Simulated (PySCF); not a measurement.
# C3H7ClGe: electronic excitations at several levels of theory

How much do the electronic excitations of C3H7ClGe (`C=C[C@H](Cl)[GeH3]`) depend on the level of theory, and what does each level cost?

Programs: PySCF 2.14.0, with density-fitted response routines of our own. Each step states its level of theory. These are calculated values for one molecule in the gas phase, unless marked as measured. Atoms are numbered from 0 throughout.

## 1. The starting structure

12 atoms, charge 0, multiplicity 1; geometry from: PBE0-D3(BJ)/def2-SVP.

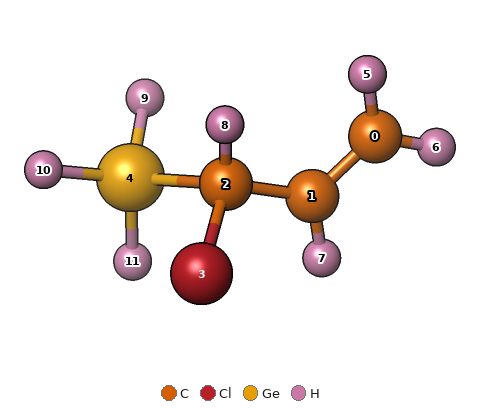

As it starts; carbon orange, chlorine red, germanium amber, hydrogen pink, atoms numbered.

## 2. Excited states and response: PBE/def2-SVPD

What the job is given:

```
{"job": {"kind": "uv", "xc": "PBE", "basis": "def2-SVPD", "ip": true}, "charge": 0, "multiplicity": 1}
C     -2.536635    -1.655251    -1.657756
C     -2.329565    -2.266973    -0.489587
C     -1.343432    -3.358284    -0.282130
Cl    -2.130277    -4.782345     0.510004
Ge     0.159276    -2.805181     0.883029
H     -2.006118    -1.964616    -2.563945
H     -3.237791    -0.821993    -1.747312
H     -2.878721    -1.944237     0.403254
H     -0.943113    -3.716221    -1.241801
H      0.924277    -1.654863     0.199804
H      1.088385    -4.009422     1.101257
H     -0.425906    -2.327018     2.221184
```

Level: TDDFT PBE/def2-SVPD, vertical, gas phase, core orbitals frozen in the response.

Run with:

```
> OMP_NUM_THREADS=1 python probes_run.py task.json out
```

The driver reads the jobs from task.json and runs them one after another.

Log:

```text
coarse grid: 46576 points
cycle   1  E = -2654.4874177566  dE = -3.901e-01  |g| = 6.123e-01  |ddm| = 4.898e+00
cycle   2  E = -2654.4219579372  dE =  6.546e-02  |g| = 8.414e-01  |ddm| = 1.707e+00
cycle   3  E = -2654.5445020344  dE = -1.225e-01  |g| = 9.659e-02  |ddm| = 1.194e+00
cycle   4  E = -2654.5469315789  dE = -2.430e-03  |g| = 4.979e-02  |ddm| = 2.283e-01
cycle   5  E = -2654.5475167649  dE = -5.852e-04  |g| = 2.008e-02  |ddm| = 8.528e-02
cycle   6  E = -2654.5476176877  dE = -1.009e-04  |g| = 6.225e-03  |ddm| = 3.512e-02
cycle   7  E = -2654.5476283903  dE = -1.070e-05  |g| = 1.427e-03  |ddm| = 1.209e-02
cycle   8  E = -2654.5476289241  dE = -5.337e-07  |g| = 3.540e-04  |ddm| = 3.761e-03
final grid: 96016 points
cycle   9  E = -2654.5475720673  dE = -1.267e-07  |g| = 5.947e-04  |ddm| = 1.251e-02
cycle  10  E = -2654.5475719137  dE =  1.535e-07  |g| = 1.000e-03  |ddm| = 2.969e-03
cycle  11  E = -2654.5475721589  dE = -2.452e-07  |g| = 8.947e-05  |ddm| = 1.779e-03
cycle  12  E = -2654.5475721611  dE = -2.177e-09  |g| = 2.500e-05  |ddm| = 1.687e-04
cycle  13  E = -2654.5475721612  dE = -1.519e-10  |g| = 1.033e-05  |ddm| = 4.861e-05
converged SCF energy = -2654.5475721612

Static polarisability (au): isotropic 88.675, principal 72.087 88.029 105.909

Singlet excitations
state   eV       nm        f      main configurations
  1   5.2037    238.3   0.03404   H->L 0.62, H-1->L 0.35
  2   5.7425    215.9   0.05195   H-1->L 0.38, H-2->L 0.34, H->L 0.13
  3   5.8685    211.3   0.00689   H->L+1 0.59, H-2->L 0.36
  4   6.2175    199.4   0.03106   H->L+2 0.85
  5   6.4368    192.6   0.17786   H-1->L+1 0.48, H->L+1 0.16, H->L+2 0.12
  6   6.5050    190.6   0.15701   H-1->L+1 0.35, H->L+3 0.18, H-2->L 0.11
  7   6.7278    184.3   0.01204   H-3->L 0.71, H-1->L+2 0.22
  8   6.7457    183.8   0.02114   H->L+3 0.48, H-1->L+2 0.34
  9   6.7683    183.2   0.01525   H-1->L+2 0.36, H-3->L 0.21, H-4->L 0.19
 10   6.8955    179.8   0.03396   H-4->L 0.46, H-2->L+1 0.17, H->L+5 0.14

Triplet excitations (Tamm-Dancoff, eV): 4.1202 5.0314 5.4996 5.6403
Vertical ionisation energy (delta-SCF) = 9.1830 eV
Vertical electron affinity (delta-SCF) = -0.7264 eV
```

Wall time 2.7 min (1 thread of Arm Neoverse V1, shared host); peak memory 0.66 GiB.

Frontier orbitals and where they lie:

```
orbital     eV                        atoms
 HOMO−3  -8.37  Ge4 40 %, H11 32 %, H9 12 %
 HOMO−2  -7.44    Cl3 68 %, C2 12 %, C1 8 %
 HOMO−1  -7.00   Cl3 57 %, C1 14 %, C0 12 %
   HOMO  -6.47   Cl3 23 %, C0 22 %, C1 17 %
   LUMO  -1.67   C0 30 %, C1 23 %, Cl3 18 %
 LUMO+1  -0.69  Cl3 24 %, Ge4 21 %, C2 18 %
 LUMO+2  -0.30  Ge4 41 %, H9 15 %, H10 12 %
```

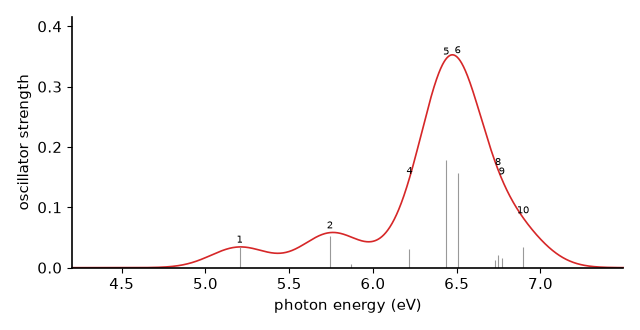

Absorption spectrum from the 10 singlet states computed; above the last one it falls off for lack of states. Lines are broadened to a width of 0.40 eV (Gaussian).

Further results of this job:

```
           property  computed
  dipole moment (D)      1.76
polarisability (Å³)     13.14
 HOMO–LUMO gap (eV)      4.80
      −ε(HOMO) (eV)      6.47
```

## 3. TDDFT and polarisability: B3LYP/def2-SVPD

Settings changed since step 2:

```diff
@@ -1,2 +1,2 @@
-{"job": {"kind": "uv", "xc": "PBE", "basis": "def2-SVPD", "ip": true}, "charge": 0, "multiplicity": 1}
+{"job": {"kind": "uv", "xc": "B3LYP", "basis": "def2-SVPD", "ip": true}, "charge": 0, "multiplicity": 1}
 C     -2.536635    -1.655251    -1.657756
```

Level: TDDFT B3LYP/def2-SVPD, vertical, gas phase, core orbitals frozen in the response.

Log:

```text
coarse grid: 46576 points
cycle   1  E = -2655.2445900792  dE = -3.487e-01  |g| = 4.884e-01  |ddm| = 4.769e+00
cycle   2  E = -2655.2326493271  dE =  1.194e-02  |g| = 5.626e-01  |ddm| = 1.306e+00
cycle   3  E = -2655.2826131148  dE = -4.996e-02  |g| = 5.480e-02  |ddm| = 7.365e-01
cycle   4  E = -2655.2831120537  dE = -4.989e-04  |g| = 3.738e-02  |ddm| = 1.383e-01
cycle   5  E = -2655.2834713632  dE = -3.593e-04  |g| = 6.531e-03  |ddm| = 5.761e-02
cycle   6  E = -2655.2834829824  dE = -1.162e-05  |g| = 1.133e-03  |ddm| = 1.769e-02
cycle   7  E = -2655.2834833132  dE = -3.308e-07  |g| = 3.662e-04  |ddm| = 3.068e-03
final grid: 96016 points
cycle   8  E = -2655.2834177602  dE = -1.106e-07  |g| = 4.542e-04  |ddm| = 9.963e-03
cycle   9  E = -2655.2834177334  dE =  2.683e-08  |g| = 5.658e-04  |ddm| = 1.900e-03
cycle  10  E = -2655.2834178132  dE = -7.982e-08  |g| = 4.717e-05  |ddm| = 1.038e-03
cycle  11  E = -2655.2834178137  dE = -5.352e-10  |g| = 1.768e-05  |ddm| = 8.228e-05
converged SCF energy = -2655.2834178137

Static polarisability (au): isotropic 86.392, principal 70.556 85.542 103.080

Singlet excitations
state   eV       nm        f      main configurations
  1   5.7794    214.5   0.07392   H->L 0.66, H-1->L 0.29
  2   6.3111    196.5   0.04065   H-1->L 0.42, H->L+1 0.34, H-2->L 0.11
  3   6.5076    190.5   0.05946   H->L+1 0.48, H-2->L 0.39
  4   6.7556    183.5   0.05757   H->L+2 0.84, H-2->L 0.09
  5   6.8134    182.0   0.31200   H-2->L 0.33, H->L 0.14, H-1->L+1 0.14
  6   7.0514    175.8   0.06335   H-1->L+1 0.62, H->L+3 0.21
  7   7.2231    171.6   0.00670   H->L+3 0.70, H-1->L+1 0.18
  8   7.3678    168.3   0.00012   H-1->L+2 0.72, H->L+4 0.20
  9   7.3878    167.8   0.00466   H->L+5 0.55, H->L+4 0.38
 10   7.4995    165.3   0.01115   H-2->L+1 0.77

Triplet excitations (Tamm-Dancoff, eV): 4.1580 5.4864 5.9727 6.2179
Vertical ionisation energy (delta-SCF) = 9.4083 eV
```

Wall time 2.7 min (1 thread of Arm Neoverse V1, shared host); peak memory 0.83 GiB.

In short: HOMO -7.37 eV, LUMO -0.90 eV; lowest singlet 5.78 eV.

## 4. TDDFT and polarisability: PBE0/def2-SVPD

Settings changed since step 3:

```diff
@@ -1,2 +1,2 @@
-{"job": {"kind": "uv", "xc": "B3LYP", "basis": "def2-SVPD", "ip": true}, "charge": 0, "multiplicity": 1}
+{"job": {"kind": "uv", "xc": "PBE0", "basis": "def2-SVPD", "ip": true}, "charge": 0, "multiplicity": 1}
 C     -2.536635    -1.655251    -1.657756
```

With the program's defaults for keys left out, this is: TDDFT PBE0/def2-SVPD, vertical, gas phase, core orbitals frozen in the response.

Log:

```text
coarse grid: 46576 points
cycle   1  E = -2654.6288139253  dE = -3.406e-01  |g| = 4.309e-01  |ddm| = 4.547e+00
cycle   2  E = -2654.6239473312  dE =  4.867e-03  |g| = 4.746e-01  |ddm| = 1.205e+00
cycle   3  E = -2654.6594139607  dE = -3.547e-02  |g| = 5.402e-02  |ddm| = 6.527e-01
cycle   4  E = -2654.6599620502  dE = -5.481e-04  |g| = 3.289e-02  |ddm| = 1.357e-01
cycle   5  E = -2654.6602368716  dE = -2.748e-04  |g| = 5.630e-03  |ddm| = 5.231e-02
cycle   6  E = -2654.6602449339  dE = -8.062e-06  |g| = 1.035e-03  |ddm| = 1.467e-02
final grid: 96016 points
cycle   7  E = -2654.6602077535  dE =  1.262e-07  |g| = 1.414e-03  |ddm| = 9.432e-03
cycle   8  E = -2654.6602070731  dE =  6.804e-07  |g| = 2.159e-03  |ddm| = 4.914e-03
cycle   9  E = -2654.6602082605  dE = -1.187e-06  |g| = 2.180e-04  |ddm| = 2.838e-03
cycle  10  E = -2654.6602082734  dE = -1.285e-08  |g| = 3.639e-05  |ddm| = 4.640e-04
cycle  11  E = -2654.6602082737  dE = -3.306e-10  |g| = 6.085e-06  |ddm| = 6.361e-05
converged SCF energy = -2654.6602082737

Static polarisability (au): isotropic 85.389, principal 69.810 84.415 101.942

Singlet excitations
state   eV       nm        f      main configurations
  1   5.9166    209.6   0.08245   H->L 0.68, H-1->L 0.26
  2   6.4877    191.1   0.04477   H-1->L 0.45, H->L+1 0.28, H-2->L 0.15
  3   6.6924    185.3   0.07981   H->L+1 0.58, H-2->L 0.28
  4   6.9611    178.1   0.26497   H-2->L 0.47, H-1->L 0.14, H->L 0.14
  5   7.0379    176.2   0.09147   H->L+2 0.89
  6   7.2776    170.4   0.06493   H-1->L+1 0.64, H->L+3 0.15
  7   7.4415    166.6   0.00530   H->L+3 0.72, H-1->L+1 0.17
  8   7.6394    162.3   0.00430   H->L+4 0.56, H->L+5 0.39
  9   7.6560    161.9   0.00394   H-1->L+2 0.43, H->L+5 0.24, H-2->L+1 0.11
 10   7.7330    160.3   0.02108   H-2->L+1 0.67, H-1->L+2 0.09

Triplet excitations (Tamm-Dancoff, eV): 4.0849 5.5608 6.0798 6.3675
Vertical ionisation energy (delta-SCF) = 9.4262 eV
```

Wall time 100 s (1 thread of Arm Neoverse V1, shared host); peak memory 0.89 GiB.

In short: HOMO -7.58 eV, LUMO -0.67 eV; lowest singlet 5.92 eV.

## 5. Ultraviolet spectrum: BHandHLYP/def2-SVPD

Settings changed since step 4:

```diff
@@ -1,2 +1,2 @@
-{"job": {"kind": "uv", "xc": "PBE0", "basis": "def2-SVPD", "ip": true}, "charge": 0, "multiplicity": 1}
+{"job": {"kind": "uv", "xc": "BHandHLYP", "basis": "def2-SVPD", "ip": true}, "charge": 0, "multiplicity": 1}
 C     -2.536635    -1.655251    -1.657756
```

Method: TDDFT BHandHLYP/def2-SVPD, vertical, gas phase, core orbitals frozen in the response.

Log:

```text
coarse grid: 46576 points
cycle   1  E = -2655.0827186979  dE = -2.631e-01  |g| = 3.855e-01  |ddm| = 4.389e+00
cycle   2  E = -2655.0953900201  dE = -1.267e-02  |g| = 3.518e-01  |ddm| = 1.201e+00
cycle   3  E = -2655.1173213103  dE = -2.193e-02  |g| = 4.833e-02  |ddm| = 5.665e-01
cycle   4  E = -2655.1177553195  dE = -4.340e-04  |g| = 3.481e-02  |ddm| = 1.364e-01
cycle   5  E = -2655.1180472681  dE = -2.919e-04  |g| = 3.752e-03  |ddm| = 5.418e-02
cycle   6  E = -2655.1180509798  dE = -3.712e-06  |g| = 1.072e-03  |ddm| = 9.683e-03
final grid: 96016 points
cycle   7  E = -2655.1180129284  dE = -1.573e-07  |g| = 1.037e-03  |ddm| = 6.490e-03
cycle   8  E = -2655.1180128763  dE =  5.218e-08  |g| = 1.154e-03  |ddm| = 2.912e-03
cycle   9  E = -2655.1180132076  dE = -3.313e-07  |g| = 9.370e-05  |ddm| = 1.525e-03
cycle  10  E = -2655.1180132101  dE = -2.497e-09  |g| = 2.852e-05  |ddm| = 2.087e-04
cycle  11  E = -2655.1180132104  dE = -2.992e-10  |g| = 1.173e-05  |ddm| = 9.086e-05
converged SCF energy = -2655.1180132104

Static polarisability (au): isotropic 83.442, principal 68.383 82.209 99.734

Singlet excitations
state   eV       nm        f      main configurations
  1   6.3910    194.0   0.14783   H->L 0.68, H-1->L 0.15
  2   7.0091    176.9   0.13398   H-1->L 0.52, H->L 0.13, H-2->L 0.10
  3   7.0974    174.7   0.22037   H->L+2 0.47, H->L+1 0.30, H->L 0.10
  4   7.3267    169.2   0.08726   H-2->L 0.43, H->L+1 0.19, H->L+3 0.09
  5   7.6304    162.5   0.08645   H->L+1 0.38, H->L+2 0.23, H-2->L 0.15
  6   7.7989    159.0   0.06572   H->L+3 0.38, H-1->L+1 0.15, H-1->L+2 0.13
  7   7.8905    157.1   0.00930   H->L+5 0.48, H->L+4 0.32
  8   7.9763    155.4   0.01361   H->L+3 0.38, H-1->L+2 0.18, H->L+4 0.14
  9   8.0713    153.6   0.02162   H->L+4 0.34, H-1->L+2 0.18, H->L+5 0.10
 10   8.3679    148.2   0.04054   H-1->L+1 0.46, H->L+4 0.08

Triplet excitations (Tamm-Dancoff, eV): 4.0538 5.9550 6.5251 6.8861
Vertical ionisation energy (delta-SCF) = 9.4659 eV
```

Wall time 94 s (1 thread of Arm Neoverse V1, shared host); peak memory 0.83 GiB.

This run: HOMO -8.54 eV, LUMO 0.39 eV; lowest singlet 6.39 eV.

## 6. Ultraviolet spectrum: CAM-B3LYP/def2-SVPD

Settings changed since step 5:

```diff
@@ -1,2 +1,2 @@
-{"job": {"kind": "uv", "xc": "BHandHLYP", "basis": "def2-SVPD", "ip": true}, "charge": 0, "multiplicity": 1}
+{"job": {"kind": "uv", "xc": "CAM-B3LYP", "basis": "def2-SVPD", "ip": true}, "charge": 0, "multiplicity": 1}
 C     -2.536635    -1.655251    -1.657756
```

Method: TDDFT CAM-B3LYP/def2-SVPD, vertical, gas phase, core orbitals frozen in the response.

Log:

```text
coarse grid: 46576 points
cycle   1  E = -2655.2376546677  dE = -2.752e-01  |g| = 4.642e-01  |ddm| = 4.604e+00
cycle   2  E = -2655.2443070090  dE = -6.652e-03  |g| = 4.688e-01  |ddm| = 1.273e+00
cycle   3  E = -2655.2768013816  dE = -3.249e-02  |g| = 4.441e-02  |ddm| = 6.177e-01
cycle   4  E = -2655.2771491347  dE = -3.478e-04  |g| = 3.278e-02  |ddm| = 1.228e-01
cycle   5  E = -2655.2774113726  dE = -2.622e-04  |g| = 5.007e-03  |ddm| = 5.219e-02
cycle   6  E = -2655.2774180404  dE = -6.668e-06  |g| = 1.106e-03  |ddm| = 1.164e-02
final grid: 96016 points
cycle   7  E = -2655.2773753810  dE = -2.531e-07  |g| = 1.036e-03  |ddm| = 6.091e-03
cycle   8  E = -2655.2773753184  dE =  6.258e-08  |g| = 1.191e-03  |ddm| = 2.787e-03
cycle   9  E = -2655.2773756602  dE = -3.418e-07  |g| = 1.155e-04  |ddm| = 1.500e-03
cycle  10  E = -2655.2773756640  dE = -3.830e-09  |g| = 3.440e-05  |ddm| = 2.392e-04
cycle  11  E = -2655.2773756645  dE = -5.193e-10  |g| = 1.760e-05  |ddm| = 1.196e-04
converged SCF energy = -2655.2773756645

Static polarisability (au): isotropic 84.739, principal 69.756 83.646 100.816

Singlet excitations
state   eV       nm        f      main configurations
  1   6.2011    199.9   0.10600   H->L 0.68, H-1->L 0.17
  2   6.8021    182.3   0.08601   H-1->L 0.48, H-2->L 0.18, H->L 0.09
  3   6.9808    177.6   0.20079   H->L+2 0.59, H->L+1 0.15, H->L 0.11
  4   7.1462    173.5   0.13138   H-2->L 0.43, H->L+1 0.14
  5   7.4618    166.2   0.09159   H->L+1 0.50, H-2->L 0.13, H->L+2 0.08
  6   7.6194    162.7   0.06646   H-1->L+2 0.37, H->L+3 0.15, H-1->L+1 0.14
  7   7.7999    159.0   0.01126   H->L+5 0.52, H->L+4 0.22
  8   7.8131    158.7   0.00766   H->L+3 0.53, H-1->L+2 0.18
  9   7.9125    156.7   0.01981   H->L+4 0.32, H-1->L+3 0.13, H-1->L+1 0.11
 10   8.1225    152.6   0.05235   H-5->L 0.26, H-2->L+2 0.22, H->L+4 0.08

Triplet excitations (Tamm-Dancoff, eV): 4.1527 5.7810 6.3089 6.7345
Vertical ionisation energy (delta-SCF) = 9.5980 eV
```

It took 1.8 min on 1 thread of Arm Neoverse V1, shared host; peak memory 0.97 GiB.

This run: HOMO -8.87 eV, LUMO 0.43 eV; lowest singlet 6.20 eV.

## 7. Excited states and response: wB97X-D/def2-SVPD

Settings changed since step 6:

```diff
@@ -1,2 +1,2 @@
-{"job": {"kind": "uv", "xc": "CAM-B3LYP", "basis": "def2-SVPD", "ip": true}, "charge": 0, "multiplicity": 1}
+{"job": {"kind": "uv", "xc": "wB97X-D", "basis": "def2-SVPD", "ip": true}, "charge": 0, "multiplicity": 1}
 C     -2.536635    -1.655251    -1.657756
```

Level: TDDFT wB97X-D/def2-SVPD, vertical, gas phase, core orbitals frozen in the response.

Log:

```text
coarse grid: 46576 points
cycle   1  E = -2655.2007467188  dE = -2.720e-01  |g| = 4.438e-01  |ddm| = 4.407e+00
cycle   2  E = -2655.2127400622  dE = -1.199e-02  |g| = 4.285e-01  |ddm| = 1.288e+00
cycle   3  E = -2655.2417012887  dE = -2.896e-02  |g| = 3.782e-02  |ddm| = 6.088e-01
cycle   4  E = -2655.2420378653  dE = -3.366e-04  |g| = 2.700e-02  |ddm| = 1.270e-01
cycle   5  E = -2655.2422189520  dE = -1.811e-04  |g| = 5.233e-03  |ddm| = 5.148e-02
cycle   6  E = -2655.2422272681  dE = -8.316e-06  |g| = 1.170e-03  |ddm| = 1.531e-02
final grid: 96016 points
cycle   7  E = -2655.2416871452  dE = -1.806e-06  |g| = 1.052e-03  |ddm| = 1.289e-02
cycle   8  E = -2655.2416872393  dE = -9.405e-08  |g| = 9.836e-04  |ddm| = 3.749e-03
cycle   9  E = -2655.2416874536  dE = -2.143e-07  |g| = 1.222e-04  |ddm| = 1.429e-03
cycle  10  E = -2655.2416874592  dE = -5.554e-09  |g| = 6.988e-05  |ddm| = 4.302e-04
cycle  11  E = -2655.2416874611  dE = -1.944e-09  |g| = 1.294e-05  |ddm| = 2.368e-04
cycle  12  E = -2655.2416874612  dE = -8.458e-11  |g| = 5.260e-06  |ddm| = 4.540e-05
converged SCF energy = -2655.2416874612

Static polarisability (au): isotropic 84.510, principal 69.623 83.312 100.595

Singlet excitations
state   eV       nm        f      main configurations
  1   6.2075    199.7   0.10827   H->L 0.70, H-1->L 0.17
  2   6.8248    181.7   0.09577   H-1->L 0.50, H-2->L 0.20, H->L 0.09
  3   7.0569    175.7   0.23471   H->L+2 0.67, H->L 0.12
  4   7.2145    171.9   0.08494   H-2->L 0.50, H->L+2 0.13, H-1->L 0.09
  5   7.6230    162.6   0.09873   H->L+1 0.45, H->L+3 0.22, H-1->L 0.09
  6   7.7490    160.0   0.04203   H-1->L+2 0.57, H->L+1 0.11
  7   7.9582    155.8   0.02575   H->L+3 0.51, H->L+1 0.15
  8   8.0504    154.0   0.01194   H->L+5 0.21, H-2->L+2 0.19, H-5->L 0.17
  9   8.0928    153.2   0.00501   H->L+4 0.43, H->L+5 0.32
 10   8.2221    150.8   0.07240   H-5->L 0.22, H->L+5 0.19

Triplet excitations (Tamm-Dancoff, eV): 4.2649 5.8293 6.3671 6.8671
Vertical ionisation energy (delta-SCF) = 9.5491 eV
```

It took 1.8 min on 1 thread of Arm Neoverse V1, shared host; peak memory 0.93 GiB.

Key values: HOMO -9.39 eV, LUMO 1.11 eV; lowest singlet 6.21 eV.

## 8. Excited states and response: LC-wPBE/def2-SVPD

Settings changed since step 7:

```diff
@@ -1,2 +1,2 @@
-{"job": {"kind": "uv", "xc": "wB97X-D", "basis": "def2-SVPD", "ip": true}, "charge": 0, "multiplicity": 1}
+{"job": {"kind": "uv", "xc": "LC-wPBE", "basis": "def2-SVPD", "ip": true}, "charge": 0, "multiplicity": 1}
 C     -2.536635    -1.655251    -1.657756
```

Method: TDDFT LC-wPBE/def2-SVPD, vertical, gas phase, core orbitals frozen in the response.

Log:

```text
coarse grid: 46576 points
cycle   1  E = -2654.6859253196  dE = -2.141e-01  |g| = 5.184e-01  |ddm| = 4.415e+00
cycle   2  E = -2654.7095464211  dE = -2.362e-02  |g| = 4.737e-01  |ddm| = 1.398e+00
cycle   3  E = -2654.7421683928  dE = -3.262e-02  |g| = 3.638e-02  |ddm| = 6.316e-01
cycle   4  E = -2654.7426950398  dE = -5.266e-04  |g| = 2.212e-02  |ddm| = 1.590e-01
cycle   5  E = -2654.7428226220  dE = -1.276e-04  |g| = 5.780e-03  |ddm| = 4.616e-02
cycle   6  E = -2654.7428342411  dE = -1.162e-05  |g| = 1.486e-03  |ddm| = 1.758e-02
cycle   7  E = -2654.7428352694  dE = -1.028e-06  |g| = 4.428e-04  |ddm| = 5.871e-03
final grid: 96016 points
cycle   8  E = -2654.7427308435  dE = -1.397e-07  |g| = 3.895e-04  |ddm| = 4.322e-03
cycle   9  E = -2654.7427308669  dE = -2.337e-08  |g| = 3.354e-04  |ddm| = 1.163e-03
cycle  10  E = -2654.7427308859  dE = -1.906e-08  |g| = 4.494e-05  |ddm| = 4.225e-04
cycle  11  E = -2654.7427308874  dE = -1.472e-09  |g| = 2.144e-05  |ddm| = 1.767e-04
cycle  12  E = -2654.7427308877  dE = -2.697e-10  |g| = 5.976e-06  |ddm| = 8.716e-05
converged SCF energy = -2654.7427308877

Static polarisability (au): isotropic 82.164, principal 68.012 80.822 97.658

Singlet excitations
state   eV       nm        f      main configurations
  1   6.5304    189.9   0.12653   H->L 0.64, H-1->L 0.11
  2   7.1351    173.8   0.18851   H-1->L 0.42, H->L 0.14, H-2->L 0.11
  3   7.3252    169.3   0.22864   H-2->L 0.28, H->L+2 0.23, H->L 0.11
  4   7.7195    160.6   0.00525   H->L+2 0.52, H-2->L 0.14, H-1->L 0.09
  5   8.1434    152.3   0.05805   H-1->L+2 0.25, H-5->L 0.18, H-1->L 0.12
  6   8.2602    150.1   0.06120   H->L+1 0.33, H->L+5 0.17
  7   8.3444    148.6   0.02606   H-5->L 0.28, H->L+5 0.15, H-1->L+2 0.12
  8   8.5287    145.4   0.03402   H->L+3 0.40, H->L+1 0.19
  9   8.5904    144.3   0.00322   H->L+4 0.41, H->L+5 0.27
 10   8.7148    142.3   0.09113   H->L+5 0.18, H-1->L+3 0.13, H->L+1 0.12

Triplet excitations (Tamm-Dancoff, eV): 4.0394 5.9843 6.5151 7.2549
Vertical ionisation energy (delta-SCF) = 9.7655 eV
```

It took 2.4 min on 1 thread of Arm Neoverse V1, shared host; peak memory 0.88 GiB.

In short: HOMO -10.20 eV, LUMO 1.58 eV; lowest singlet 6.53 eV.

(Part 1 of 2 ends here.)
